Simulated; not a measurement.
**BNH5Cl: molecular dynamics (part 1 of 5)**

BNH5Cl, computed with RHF/def2-SVP.

It belongs to a series of runs on one base structure; here: dynamics from the highest image of the converged band. Figures and captions count atoms from 1; the log counts them from 0 in places.

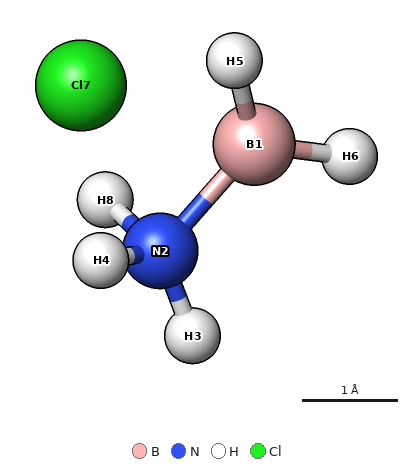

**Figure 1.** The starting structure (ball-and-stick view, seen at a tilt; atoms are numbered from 1 in the order of the input). Bond lengths as drawn: B–H 1.19 Å, B–N 1.50 Å and H–N 1.01 to 1.20 Å.

## Results in brief

- outcome: finished
- mean temperature over the second half: 999 K
- trajectory: 200 steps, 100 fs
- ensemble: nve
- temperature in the input: 100.0 K
- time step: 0.5 fs
- potential energy (last step): −14731.4863 eV
- mean-field energy (last step): −14731.4863 eV
- largest force (length of the vector) (last step): 2.553 eV/Å
- hardware: 1 thread of Arm Neoverse V1, 24 GiB of memory available, shared host
- wall time: 2.7 min
- peak memory: 0.12 GiB

## Notes

So short a trajectory is not equilibrated.

## Input file
```yaml
crystal:
  periodic: [false, false, false]
  atoms:
    - { symbol: B, position_ang: [0.007081, -0.120999, 0.24815] }
    - { symbol: "N", position_ang: [-0.016124, 0.13396, 1.722863] }
    - { symbol: H, position_ang: [-0.807666, -0.217765, 2.233836] }
    - { symbol: H, position_ang: [0.83995, -0.013544, 2.229605] }
    - { symbol: H, position_ang: [1.067131, -0.160229, -0.286436] }
    - { symbol: H, position_ang: [-1.020525, -0.412189, -0.271803] }
    - { symbol: Cl, position_ang: [-0.328963, 2.647223, 0.590843] }
    - { symbol: H, position_ang: [-0.161384, 1.305843, 1.529043] }
basis:
  gaussian: { orbitals: def2-SVP }
hamiltonian:
  xc: hf
md:
  timestep: 0.5
  n_steps: 200
  ensemble: nve
  temperature: 100.0
  initial_velocities: maxwell_boltzmann
  seed: 4034
```

Launch command:
```bash
dft run input.yaml --threads 1 --pin off --max-ram 2048MiB --backend cpu --events-out ev --progress --plain --runs-dir out
```

## Log
```
Engine: dft, aarch64-unknown-linux-gnu
Functional definition: HF
  exchange = exact_x
  correlation = 0
770 factors; integrals over basis functions are off by at most 3.3e-4 eV
mean field evaluation 1: about -14728.7769 eV, gradient 2.4e1 eV
mean field evaluation 2: about -14728.8606 eV, gradient 2.4e1 eV
mean field evaluation 4: about -14730.5522 eV, gradient 2.2e0 eV
mean field evaluation 8: about -14730.5723 eV, gradient 1.3e-1 eV
mean field -14730.57244090 eV, -541.3385524626 hartree, gradient 1.8e-5 eV, S^2 0.000000; 0 other end points of the search recorded, 0 dependent functions left out
the calculation of the forces begins
reference -14730.57244090 eV, -541.3385524626 hartree; 17, 17 occupied and 54, 54 virtual orbitals, 770 factors
md step     0: t =     0.00 fs  T =   100.0 K  F+E_penalty+E_count = -14730.57244090 eV  E_kin = 0.077556 eV  conserved = -14730.49488490 eV  (38 SCF iters)
these checks for a lower state are left out or cut short: starts, cluster_reference, orbital_swaps, neighbouring_geometries, increment
770 factors; integrals over basis functions are off by at most 3.3e-4 eV
mean field evaluation 16: about -14730.5693 eV, gradient 5.5e-1 eV
mean field -14730.57015461 eV, -541.3384684427 hartree, gradient 2.0e-5 eV, S^2 0.000000; 0 other end points of the search recorded, 0 dependent functions left out
the calculation of the forces begins
reference -14730.57015461 eV, -541.3384684427 hartree; 17, 17 occupied and 54, 54 virtual orbitals, 770 factors
md step     1: t =     0.50 fs  T =    97.1 K  F+E_penalty+E_count = -14730.57015461 eV  E_kin = 0.075312 eV  conserved = -14730.49484268 eV  (26 SCF iters)
[... from here on the SCF iterations and repeated set-up lines of each step are left out, up to the last step ...]
md step     2: t =     1.00 fs  T =    89.1 K  F+E_penalty+E_count = -14730.56380910 eV  E_kin = 0.069092 eV  conserved = -14730.49471741 eV  (26 SCF iters)
md step     3: t =     1.50 fs  T =    78.4 K  F+E_penalty+E_count = -14730.55537654 eV  E_kin = 0.060819 eV  conserved = -14730.49455731 eV  (26 SCF iters)
md step     4: t =     2.00 fs  T =    68.3 K  F+E_penalty+E_count = -14730.54736378 eV  E_kin = 0.052939 eV  conserved = -14730.49442472 eV  (26 SCF iters)
md step     5: t =     2.50 fs  T =    61.2 K  F+E_penalty+E_count = -14730.54184517 eV  E_kin = 0.047477 eV  conserved = -14730.49436867 eV  (25 SCF iters)
md step     6: t =     3.00 fs  T =    58.4 K  F+E_penalty+E_count = -14730.53970478 eV  E_kin = 0.045302 eV  conserved = -14730.49440314 eV  (26 SCF iters)
md step     7: t =     3.50 fs  T =    59.2 K  F+E_penalty+E_count = -14730.54041746 eV  E_kin = 0.045914 eV  conserved = -14730.49450349 eV  (27 SCF iters)
md step     8: t =     4.00 fs  T =    61.6 K  F+E_penalty+E_count = -14730.54243135 eV  E_kin = 0.047812 eV  conserved = -14730.49461980 eV  (26 SCF iters)
md step     9: t =     4.50 fs  T =    63.5 K  F+E_penalty+E_count = -14730.54393634 eV  E_kin = 0.049235 eV  conserved = -14730.49470167 eV  (26 SCF iters)
md step    10: t =     5.00 fs  T =    63.1 K  F+E_penalty+E_count = -14730.54364359 eV  E_kin = 0.048923 eV  conserved = -14730.49472010 eV  (26 SCF iters)
md step    11: t =     5.50 fs  T =    60.0 K  F+E_penalty+E_count = -14730.54123725 eV  E_kin = 0.046560 eV  conserved = -14730.49467772 eV  (26 SCF iters)
md step    12: t =     6.00 fs  T =    55.1 K  F+E_penalty+E_count = -14730.53733919 eV  E_kin = 0.042735 eV  conserved = -14730.49460371 eV  (26 SCF iters)
md step    13: t =     6.50 fs  T =    49.7 K  F+E_penalty+E_count = -14730.53306517 eV  E_kin = 0.038529 eV  conserved = -14730.49453633 eV  (26 SCF iters)
md step    14: t =     7.00 fs  T =    45.0 K  F+E_penalty+E_count = -14730.52944030 eV  E_kin = 0.034938 eV  conserved = -14730.49450233 eV  (26 SCF iters)
md step    15: t =     7.50 fs  T =    41.9 K  F+E_penalty+E_count = -14730.52698885 eV  E_kin = 0.032484 eV  conserved = -14730.49450451 eV  (26 SCF iters)
md step    16: t =     8.00 fs  T =    40.2 K  F+E_penalty+E_count = -14730.52568811 eV  E_kin = 0.031164 eV  conserved = -14730.49452408 eV  (26 SCF iters)
md step    17: t =     8.50 fs  T =    39.6 K  F+E_penalty+E_count = -14730.52525093 eV  E_kin = 0.030715 eV  conserved = -14730.49453550 eV  (26 SCF iters)
md step    18: t =     9.00 fs  T =    40.0 K  F+E_penalty+E_count = -14730.52551251 eV  E_kin = 0.030988 eV  conserved = -14730.49452405 eV  (26 SCF iters)
md step    19: t =     9.50 fs  T =    41.5 K  F+E_penalty+E_count = -14730.52665253 eV  E_kin = 0.032156 eV  conserved = -14730.49449617 eV  (26 SCF iters)
md step    20: t =    10.00 fs  T =    44.6 K  F+E_penalty+E_count = -14730.52909390 eV  E_kin = 0.034617 eV  conserved = -14730.49447687 eV  (26 SCF iters)
md step    21: t =    10.50 fs  T =    49.8 K  F+E_penalty+E_count = -14730.53311942 eV  E_kin = 0.038624 eV  conserved = -14730.49449501 eV  (26 SCF iters)
md step    22: t =    11.00 fs  T =    56.6 K  F+E_penalty+E_count = -14730.53843470 eV  E_kin = 0.043871 eV  conserved = -14730.49456363 eV  (26 SCF iters)
md step    23: t =    11.50 fs  T =    63.6 K  F+E_penalty+E_count = -14730.54397551 eV  E_kin = 0.049308 eV  conserved = -14730.49466744 eV  (26 SCF iters)
md step    24: t =    12.00 fs  T =    68.8 K  F+E_penalty+E_count = -14730.54814829 eV  E_kin = 0.053382 eV  conserved = -14730.49476622 eV  (26 SCF iters)
md step    25: t =    12.50 fs  T =    70.4 K  F+E_penalty+E_count = -14730.54944972 eV  E_kin = 0.054636 eV  conserved = -14730.49481341 eV  (26 SCF iters)
md step    26: t =    13.00 fs  T =    67.6 K  F+E_penalty+E_count = -14730.54718077 eV  E_kin = 0.052401 eV  conserved = -14730.49477987 eV  (26 SCF iters)
md step    27: t =    13.50 fs  T =    60.9 K  F+E_penalty+E_count = -14730.54189133 eV  E_kin = 0.047221 eV  conserved = -14730.49467025 eV  (26 SCF iters)
md step    28: t =    14.00 fs  T =    52.6 K  F+E_penalty+E_count = -14730.53530360 eV  E_kin = 0.040780 eV  conserved = -14730.49452394 eV  (38 SCF iters)
md step    29: t =    14.50 fs  T =    45.5 K  F+E_penalty+E_count = -14730.52969929 eV  E_kin = 0.035299 eV  conserved = -14730.49439983 eV  (26 SCF iters)
md step    30: t =    15.00 fs  T =    42.1 K  F+E_penalty+E_count = -14730.52700755 eV  E_kin = 0.032657 eV  conserved = -14730.49435073 eV  (26 SCF iters)
md step    31: t =    15.50 fs  T =    43.3 K  F+E_penalty+E_count = -14730.52799010 eV  E_kin = 0.033591 eV  conserved = -14730.49439863 eV  (26 SCF iters)
md step    32: t =    16.00 fs  T =    48.2 K  F+E_penalty+E_count = -14730.53190157 eV  E_kin = 0.037378 eV  conserved = -14730.49452377 eV  (26 SCF iters)
md step    33: t =    16.50 fs  T =    54.3 K  F+E_penalty+E_count = -14730.53679433 eV  E_kin = 0.042121 eV  conserved = -14730.49467331 eV  (26 SCF iters)
md step    34: t =    17.00 fs  T =    58.7 K  F+E_penalty+E_count = -14730.54033461 eV  E_kin = 0.045549 eV  conserved = -14730.49478546 eV  (26 SCF iters)
md step    35: t =    17.50 fs  T =    59.2 K  F+E_penalty+E_count = -14730.54076104 eV  E_kin = 0.045944 eV  conserved = -14730.49481655 eV  (25 SCF iters)
md step    36: t =    18.00 fs  T =    55.2 K  F+E_penalty+E_count = -14730.53756803 eV  E_kin = 0.042810 eV  conserved = -14730.49475828 eV  (26 SCF iters)
md step    37: t =    18.50 fs  T =    47.7 K  F+E_penalty+E_count = -14730.53164039 eV  E_kin = 0.037001 eV  conserved = -14730.49463940 eV  (26 SCF iters)
md step    38: t =    19.00 fs  T =    39.1 K  F+E_penalty+E_count = -14730.52481377 eV  E_kin = 0.030303 eV  conserved = -14730.49451062 eV  (27 SCF iters)
md step    39: t =    19.50 fs  T =    31.8 K  F+E_penalty+E_count = -14730.51908738 eV  E_kin = 0.024666 eV  conserved = -14730.49442156 eV  (26 SCF iters)
md step    40: t =    20.00 fs  T =    27.7 K  F+E_penalty+E_count = -14730.51585383 eV  E_kin = 0.021455 eV  conserved = -14730.49439869 eV  (26 SCF iters)
md step    41: t =    20.50 fs  T =    27.1 K  F+E_penalty+E_count = -14730.51548181 eV  E_kin = 0.021045 eV  conserved = -14730.49443684 eV  (26 SCF iters)
md step    42: t =    21.00 fs  T =    29.5 K  F+E_penalty+E_count = -14730.51738574 eV  E_kin = 0.022878 eV  conserved = -14730.49450734 eV  (25 SCF iters)
md step    43: t =    21.50 fs  T =    33.4 K  F+E_penalty+E_count = -14730.52046670 eV  E_kin = 0.025892 eV  conserved = -14730.49457514 eV  (25 SCF iters)
md step    44: t =    22.00 fs  T =    37.4 K  F+E_penalty+E_count = -14730.52365773 eV  E_kin = 0.029042 eV  conserved = -14730.49461578 eV  (25 SCF iters)
md step    45: t =    22.50 fs  T =    40.9 K  F+E_penalty+E_count = -14730.52631068 eV  E_kin = 0.031687 eV  conserved = -14730.49462397 eV  (26 SCF iters)
md step    46: t =    23.00 fs  T =    43.4 K  F+E_penalty+E_count = -14730.52828641 eV  E_kin = 0.033674 eV  conserved = -14730.49461199 eV  (25 SCF iters)
md step    47: t =    23.50 fs  T =    45.3 K  F+E_penalty+E_count = -14730.52976928 eV  E_kin = 0.035169 eV  conserved = -14730.49460001 eV  (25 SCF iters)
md step    48: t =    24.00 fs  T =    46.9 K  F+E_penalty+E_count = -14730.53095624 eV  E_kin = 0.036353 eV  conserved = -14730.49460293 eV  (25 SCF iters)
md step    49: t =    24.50 fs  T =    48.0 K  F+E_penalty+E_count = -14730.53182437 eV  E_kin = 0.037204 eV  conserved = -14730.49462077 eV  (25 SCF iters)
md step    50: t =    25.00 fs  T =    48.3 K  F+E_penalty+E_count = -14730.53212582 eV  E_kin = 0.037487 eV  conserved = -14730.49463851 eV  (25 SCF iters)
md step    51: t =    25.50 fs  T =    47.7 K  F+E_penalty+E_count = -14730.53161312 eV  E_kin = 0.036977 eV  conserved = -14730.49463608 eV  (25 SCF iters)
md step    52: t =    26.00 fs  T =    46.1 K  F+E_penalty+E_count = -14730.53034486 eV  E_kin = 0.035743 eV  conserved = -14730.49460201 eV  (24 SCF iters)
md step    53: t =    26.50 fs  T =    44.3 K  F+E_penalty+E_count = -14730.52886164 eV  E_kin = 0.034319 eV  conserved = -14730.49454255 eV  (25 SCF iters)
md step    54: t =    27.00 fs  T =    43.3 K  F+E_penalty+E_count = -14730.52808970 eV  E_kin = 0.033608 eV  conserved = -14730.49448130 eV  (26 SCF iters)
md step    55: t =    27.50 fs  T =    44.5 K  F+E_penalty+E_count = -14730.52897596 eV  E_kin = 0.034527 eV  conserved = -14730.49444919 eV  (25 SCF iters)
md step    56: t =    28.00 fs  T =    48.4 K  F+E_penalty+E_count = -14730.53200786 eV  E_kin = 0.037538 eV  conserved = -14730.49446937 eV  (27 SCF iters)
md step    57: t =    28.50 fs  T =    54.6 K  F+E_penalty+E_count = -14730.53685472 eV  E_kin = 0.042311 eV  conserved = -14730.49454358 eV  (27 SCF iters)
md step    58: t =    29.00 fs  T =    61.5 K  F+E_penalty+E_count = -14730.54234201 eV  E_kin = 0.047694 eV  conserved = -14730.49464790 eV  (38 SCF iters)
md step    59: t =    29.50 fs  T =    67.2 K  F+E_penalty+E_count = -14730.54682404 eV  E_kin = 0.052083 eV  conserved = -14730.49474148 eV  (26 SCF iters)
md step    60: t =    30.00 fs  T =    69.7 K  F+E_penalty+E_count = -14730.54882047 eV  E_kin = 0.054036 eV  conserved = -14730.49478431 eV  (26 SCF iters)
md step    61: t =    30.50 fs  T =    68.2 K  F+E_penalty+E_count = -14730.54764205 eV  E_kin = 0.052887 eV  conserved = -14730.49475493 eV  (26 SCF iters)
md step    62: t =    31.00 fs  T =    63.3 K  F+E_penalty+E_count = -14730.54373036 eV  E_kin = 0.049071 eV  conserved = -14730.49465964 eV  (26 SCF iters)
md step    63: t =    31.50 fs  T =    56.8 K  F+E_penalty+E_count = -14730.53856200 eV  E_kin = 0.044031 eV  conserved = -14730.49453091 eV  (25 SCF iters)
md step    64: t =    32.00 fs  T =    51.2 K  F+E_penalty+E_count = -14730.53414187 eV  E_kin = 0.039727 eV  conserved = -14730.49441520 eV  (27 SCF iters)
md step    65: t =    32.50 fs  T =    48.9 K  F+E_penalty+E_count = -14730.53227357 eV  E_kin = 0.037918 eV  conserved = -14730.49435554 eV  (27 SCF iters)
md step    66: t =    33.00 fs  T =    50.9 K  F+E_penalty+E_count = -14730.53388823 eV  E_kin = 0.039515 eV  conserved = -14730.49437361 eV  (27 SCF iters)
md step    67: t =    33.50 fs  T =    57.1 K  F+E_penalty+E_count = -14730.53870800 eV  E_kin = 0.044248 eV  conserved = -14730.49446032 eV  (25 SCF iters)
md step    68: t =    34.00 fs  T =    65.5 K  F+E_penalty+E_count = -14730.54538771 eV  E_kin = 0.050808 eV  conserved = -14730.49457998 eV  (26 SCF iters)
md step    69: t =    34.50 fs  T =    74.0 K  F+E_penalty+E_count = -14730.55207192 eV  E_kin = 0.057386 eV  conserved = -14730.49468581 eV  (26 SCF iters)
md step    70: t =    35.00 fs  T =    80.4 K  F+E_penalty+E_count = -14730.55712527 eV  E_kin = 0.062386 eV  conserved = -14730.49473956 eV  (26 SCF iters)
md step    71: t =    35.50 fs  T =    83.8 K  F+E_penalty+E_count = -14730.55972834 eV  E_kin = 0.065002 eV  conserved = -14730.49472678 eV  (25 SCF iters)
md step    72: t =    36.00 fs  T =    84.4 K  F+E_penalty+E_count = -14730.56010035 eV  E_kin = 0.065439 eV  conserved = -14730.49466146 eV  (26 SCF iters)
md step    73: t =    36.50 fs  T =    83.4 K  F+E_penalty+E_count = -14730.55927841 eV  E_kin = 0.064701 eV  conserved = -14730.49457778 eV  (26 SCF iters)
md step    74: t =    37.00 fs  T =    82.6 K  F+E_penalty+E_count = -14730.55858341 eV  E_kin = 0.064070 eV  conserved = -14730.49451318 eV  (26 SCF iters)
md step    75: t =    37.50 fs  T =    83.2 K  F+E_penalty+E_count = -14730.55904025 eV  E_kin = 0.064550 eV  conserved = -14730.49449010 eV  (26 SCF iters)
md step    76: t =    38.00 fs  T =    85.8 K  F+E_penalty+E_count = -14730.56102517 eV  E_kin = 0.066517 eV  conserved = -14730.49450837 eV  (26 SCF iters)
md step    77: t =    38.50 fs  T =    89.9 K  F+E_penalty+E_count = -14730.56426596 eV  E_kin = 0.069717 eV  conserved = -14730.49454907 eV  (26 SCF iters)
md step    78: t =    39.00 fs  T =    94.8 K  F+E_penalty+E_count = -14730.56813243 eV  E_kin = 0.073545 eV  conserved = -14730.49458762 eV  (26 SCF iters)
md step    79: t =    39.50 fs  T =    99.8 K  F+E_penalty+E_count = -14730.57202226 eV  E_kin = 0.077416 eV  conserved = -14730.49460606 eV  (26 SCF iters)
md step    80: t =    40.00 fs  T =   104.5 K  F+E_penalty+E_count = -14730.57563980 eV  E_kin = 0.081038 eV  conserved = -14730.49460155 eV  (26 SCF iters)
md step    81: t =    40.50 fs  T =   108.9 K  F+E_penalty+E_count = -14730.57903922 eV  E_kin = 0.084453 eV  conserved = -14730.49458642 eV  (26 SCF iters)
md step    82: t =    41.00 fs  T =   113.3 K  F+E_penalty+E_count = -14730.58243231 eV  E_kin = 0.087852 eV  conserved = -14730.49458043 eV  (26 SCF iters)
md step    83: t =    41.50 fs  T =   117.7 K  F+E_penalty+E_count = -14730.58588679 eV  E_kin = 0.091289 eV  conserved = -14730.49459733 eV  (26 SCF iters)
md step    84: t =    42.00 fs  T =   121.8 K  F+E_penalty+E_count = -14730.58911766 eV  E_kin = 0.094483 eV  conserved = -14730.49463474 eV  (26 SCF iters)
md step    85: t =    42.50 fs  T =   124.9 K  F+E_penalty+E_count = -14730.59153125 eV  E_kin = 0.096859 eV  conserved = -14730.49467258 eV  (25 SCF iters)
md step    86: t =    43.00 fs  T =   126.2 K  F+E_penalty+E_count = -14730.59253905 eV  E_kin = 0.097856 eV  conserved = -14730.49468306 eV  (26 SCF iters)
md step    87: t =    43.50 fs  T =   125.5 K  F+E_penalty+E_count = -14730.59198660 eV  E_kin = 0.097340 eV  conserved = -14730.49464657 eV  (26 SCF iters)
md step    88: t =    44.00 fs  T =   123.6 K  F+E_penalty+E_count = -14730.59045257 eV  E_kin = 0.095888 eV  conserved = -14730.49456483 eV  (36 SCF iters)
md step    89: t =    44.50 fs  T =   122.2 K  F+E_penalty+E_count = -14730.58921543 eV  E_kin = 0.094751 eV  conserved = -14730.49446431 eV  (26 SCF iters)
md step    90: t =    45.00 fs  T =   123.1 K  F+E_penalty+E_count = -14730.58983735 eV  E_kin = 0.095450 eV  conserved = -14730.49438699 eV  (26 SCF iters)
md step    91: t =    45.50 fs  T =   127.8 K  F+E_penalty+E_count = -14730.59351339 eV  E_kin = 0.099142 eV  conserved = -14730.49437100 eV  (25 SCF iters)
md step    92: t =    46.00 fs  T =   136.7 K  F+E_penalty+E_count = -14730.60048521 eV  E_kin = 0.106055 eV  conserved = -14730.49443054 eV  (25 SCF iters)
md step    93: t =    46.50 fs  T =   148.6 K  F+E_penalty+E_count = -14730.60982815 eV  E_kin = 0.115282 eV  conserved = -14730.49454611 eV  (26 SCF iters)
md step    94: t =    47.00 fs  T =   161.3 K  F+E_penalty+E_count = -14730.61975690 eV  E_kin = 0.125085 eV  conserved = -14730.49467200 eV  (26 SCF iters)
md step    95: t =    47.50 fs  T =   172.2 K  F+E_penalty+E_count = -14730.62833547 eV  E_kin = 0.133579 eV  conserved = -14730.49475660 eV  (26 SCF iters)
md step    96: t =    48.00 fs  T =   179.9 K  F+E_penalty+E_count = -14730.63427751 eV  E_kin = 0.139512 eV  conserved = -14730.49476504 eV  (26 SCF iters)
md step    97: t =    48.50 fs  T =   184.1 K  F+E_penalty+E_count = -14730.63748603 eV  E_kin = 0.142792 eV  conserved = -14730.49469378 eV  (26 SCF iters)
md step    98: t =    49.00 fs  T =   186.4 K  F+E_penalty+E_count = -14730.63910456 eV  E_kin = 0.144533 eV  conserved = -14730.49457191 eV  (26 SCF iters)
md step    99: t =    49.50 fs  T =   189.0 K  F+E_penalty+E_count = -14730.64105881 eV  E_kin = 0.146610 eV  conserved = -14730.49444917 eV  (26 SCF iters)
md step   100: t =    50.00 fs  T =   194.6 K  F+E_penalty+E_count = -14730.64527962 eV  E_kin = 0.150905 eV  conserved = -14730.49437464 eV  (26 SCF iters)
md step   101: t =    50.50 fs  T =   204.4 K  F+E_penalty+E_count = -14730.65293824 eV  E_kin = 0.158563 eV  conserved = -14730.49437549 eV  (26 SCF iters)
md step   102: t =    51.00 fs  T =   218.7 K  F+E_penalty+E_count = -14730.66402439 eV  E_kin = 0.169579 eV  conserved = -14730.49444551 eV  (25 SCF iters)
md step   103: t =    51.50 fs  T =   235.8 K  F+E_penalty+E_count = -14730.67744051 eV  E_kin = 0.182891 eV  conserved = -14730.49454995 eV  (26 SCF iters)
md step   104: t =    52.00 fs  T =   253.9 K  F+E_penalty+E_count = -14730.69154003 eV  E_kin = 0.196897 eV  conserved = -14730.49464300 eV  (26 SCF iters)
md step   105: t =    52.50 fs  T =   271.0 K  F+E_penalty+E_count = -14730.70483946 eV  E_kin = 0.210151 eV  conserved = -14730.49468896 eV  (26 SCF iters)
md step   106: t =    53.00 fs  T =   286.1 K  F+E_penalty+E_count = -14730.71657621 eV  E_kin = 0.221899 eV  conserved = -14730.49467723 eV  (25 SCF iters)
md step   107: t =    53.50 fs  T =   299.5 K  F+E_penalty+E_count = -14730.72688021 eV  E_kin = 0.232256 eV  conserved = -14730.49462449 eV  (25 SCF iters)
md step   108: t =    54.00 fs  T =   312.0 K  F+E_penalty+E_count = -14730.73652218 eV  E_kin = 0.241958 eV  conserved = -14730.49456404 eV  (26 SCF iters)
md step   109: t =    54.50 fs  T =   324.8 K  F+E_penalty+E_count = -14730.74640677 eV  E_kin = 0.251880 eV  conserved = -14730.49452668 eV  (26 SCF iters)
md step   110: t =    55.00 fs  T =   338.6 K  F+E_penalty+E_count = -14730.75710169 eV  E_kin = 0.262578 eV  conserved = -14730.49452404 eV  (26 SCF iters)
md step   111: t =    55.50 fs  T =   353.4 K  F+E_penalty+E_count = -14730.76865532 eV  E_kin = 0.274111 eV  conserved = -14730.49454457 eV  (25 SCF iters)
```
